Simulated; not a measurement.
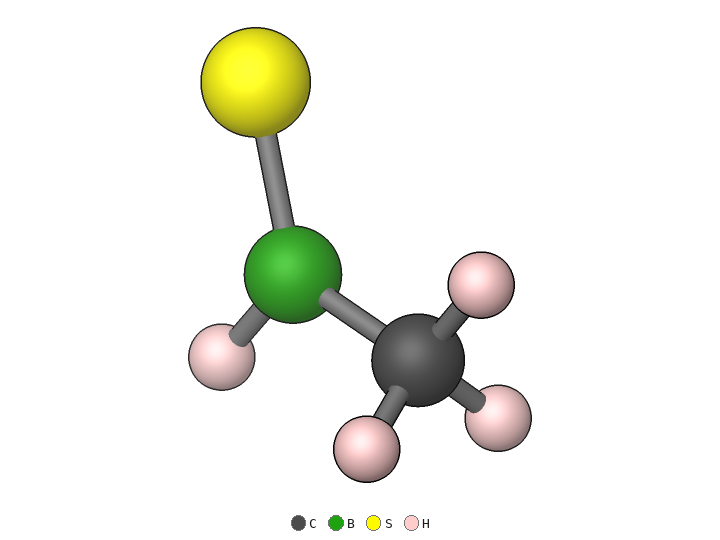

State: charge −1, singlet. The computed structure is the end point of a PBE0-D4/def2-TZVPD optimisation. No frequency run is at hand to confirm it as a minimum. Properties computed with RKS PBE0-D4/def2-TZVPPD.

What is the HOMO energy (Kohn–Sham orbital)?

Answer. −0.33 eV.

Estimate the dispersion correction.

Answer. −10.5 kJ/mol.

The PBE0-D4/def2-TZVPPD run behind this (7 atoms in its input) needed 2.6 s on 2 threads of Arm Neoverse V1. The host was shared with other jobs. The program was a development build.
